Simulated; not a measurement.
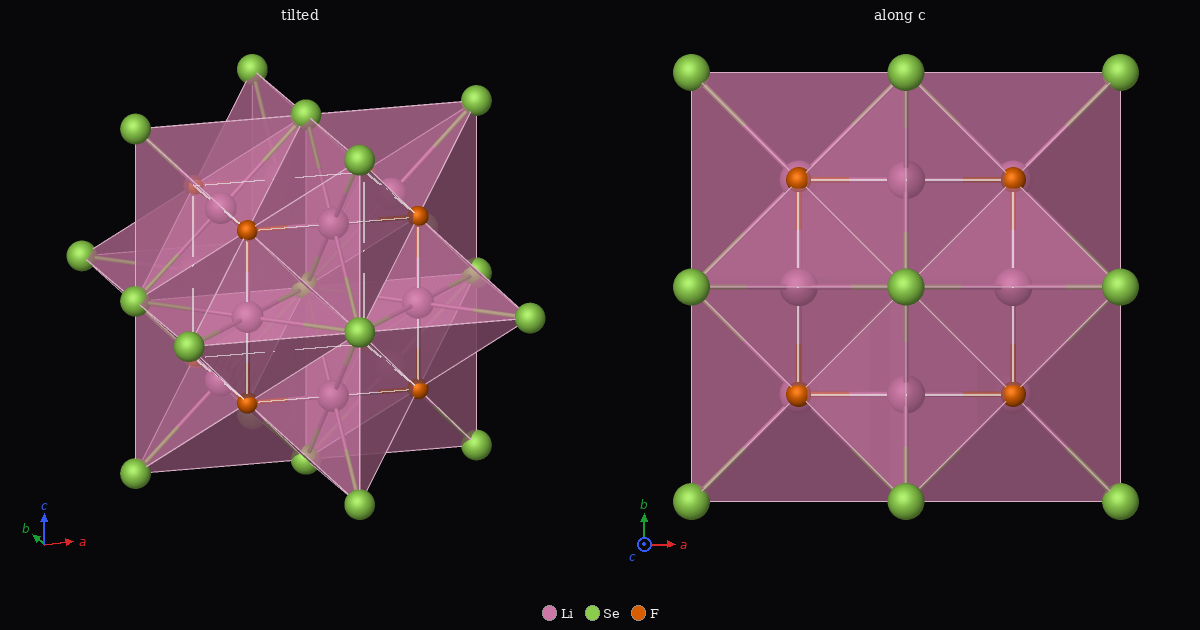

Shown here is a polyhedral view of the crystal, taken slightly off an axis and along the c axis. One conventional unit cell is outlined, and atoms on its boundary appear in each equivalent place. Some neighbours outside the box are added.

Li3SeF, cubic antiperovskite, space group Pm-3m (No. 221), a = 3.997 Å, b = 3.997 Å, c = 3.997 Å, α = 90.00°, β = 90.00°, γ = 90.00°. The cell started as a structure type filled with these elements by a generator (whether the compound takes this form wasn't checked). Earlier steps of the study may have refined or changed the cell and positions. It was run through an electronic-structure code as a DFT input.

This one geometry was computed with an electronic-structure code (DFT, plane waves, PAW) at three levels of theory: r2SCAN, PBE and HSE06.

**How does the band gap change with the level of theory?**

PBE: a gap of 3.74 eV, indirect; r2SCAN: a gap of 4.58 eV, indirect; HSE06: a gap of 4.82 eV, indirect.

**Collect the results in a table.**

| level | cutoff (eV) | k-mesh of the run's cell | gap (eV) | pressure (GPa) |
| --- | --- | --- | --- | --- |
| r2SCAN | 500 | 6×6×6 | 4.58 | -1.3 |
| PBE | 420 | 6×6×6 | 3.74 | 0.0 |
| HSE06 | 420 | 4×4×4 | 4.82 | -1.3 |

Gaps are taken on the k-mesh, the band path or extra points of each run.

Wall time of the runs with 5 atoms in the input: PBE single point, 27 s; r2SCAN single point, 44 s; HSE06 single point, 4.4 min. They ran on one thread of Arm Neoverse V1. Launch command: `dft run input.yaml --threads 1 --pin off --max-ram 2048MiB --backend cpu --events-out ev --progress --plain --runs-dir out`. This isn't a like-for-like benchmark. The hosts were shared, so the times are rough. The program was a development build.
